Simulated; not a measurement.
For Ds in [Rn] 5f14 6d9 7s1, the spin moment of the 6d shell is fixed at a series of values. The calculation used the in-house radial solver at this level: scalar-relativistic Kohn-Sham, PBE, spin-polarised, spherical densities, point nucleus. Wanted, and plotted below: the energy and the exchange splitting.

The energy falls with the moment, to −0.130 eV at M = 1 μB, the largest moment run; with one electron or hole in the shell the exact energy would hardly depend on M, so most of the fall is the functional's fractional-spin error. A fit E = −I M²/4 gives an exchange integral I of about 0.52 eV, and the exchange splitting grows nearly in proportion to M, to 0.519 eV (0.52 eV per μB).

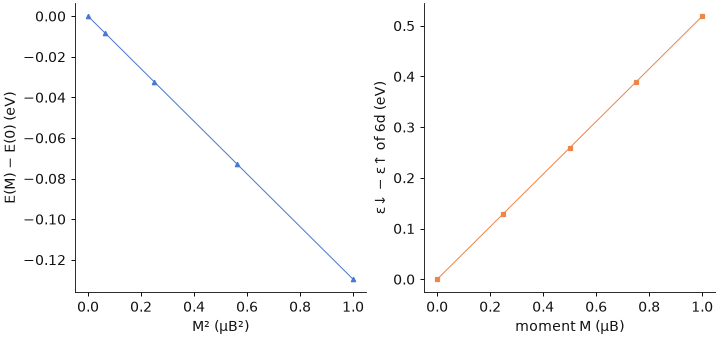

Time and hardware: 5 timed runs behind this needed 0.54 s of wall time each, on one thread (processor not recorded).
